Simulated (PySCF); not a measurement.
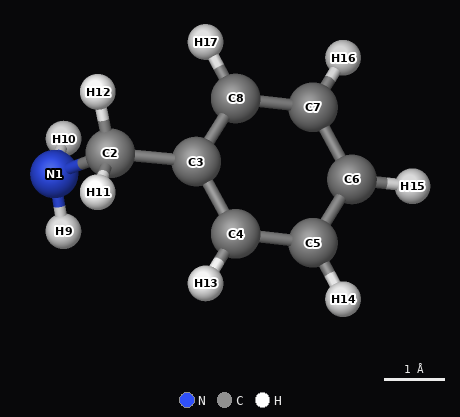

C$_{7}$H$_{9}$N, before the relaxation. A ball-and-stick model, seen at a tilt.

The start comes from GFN2-xTB.

The calculation used PBE0-D3(BJ)/def2-SVP geometry optimisation, gas phase (PySCF).

```xyz
17

N     2.6425   -0.2531    0.4922
C     1.7616    0.8101    0.0180
C     0.3162    0.3842   -0.0727
C    -0.1731   -0.2110   -1.2291
C    -1.4777   -0.6679   -1.2891
C    -2.3095   -0.5392   -0.1898
C    -1.8296    0.0462    0.9694
C    -0.5247    0.5023    1.0274
H     2.5854   -1.0521   -0.1317
H     2.3425   -0.5646    1.4109
H     2.1267    1.1222   -0.9642
H     1.8651    1.6514    0.7086
H     0.4725   -0.3114   -2.0909
H    -1.8464   -1.1242   -2.1962
H    -3.3298   -0.8906   -0.2374
H    -2.4741    0.1486    1.8305
H    -0.1547    0.9612    1.9342
```

Question: What does the optimiser find from here?

Answer: The energy falls by 1.05 kcal/mol in 4 geometry steps. N1 moves most after the best rigid fit: 0.045 Å. By element the largest moves are N 0.045 Å, H 0.041 Å, C 0.025 Å. Some distances before and after: C4–H13 1.081 → 1.095 Å, C3–C4 1.390 → 1.400 Å, C4–C5 1.384 → 1.394 Å, C2–H11 1.093 → 1.102 Å. Bond angles that change, for instance: H11–C2–H12 108.4° → 106.1°, H9–N1–H10 107.3° → 105.3°, N1–C2–C3 113.1° → 115.1°. Cost: 46 s on 1 thread of Arm Neoverse V2, on a shared host.

Final geometry:

```xyz
17

N     2.6854   -0.2416    0.4954
C     1.7757    0.7914    0.0267
C     0.3262    0.3735   -0.0684
C    -0.1762   -0.2162   -1.2344
C    -1.4918   -0.6710   -1.2987
C    -2.3306   -0.5409   -0.1924
C    -1.8458    0.0482    0.9748
C    -0.5292    0.5008    1.0323
H     2.6230   -1.0537   -0.1173
H     2.3830   -0.5716    1.4110
H     2.1226    1.1352   -0.9616
H     1.8621    1.6595    0.7007
H     0.4752   -0.3144   -2.1084
H    -1.8671   -1.1243   -2.2197
H    -3.3636   -0.8933   -0.2419
H    -2.4995    0.1611    1.8433
H    -0.1562    0.9691    1.9486
```
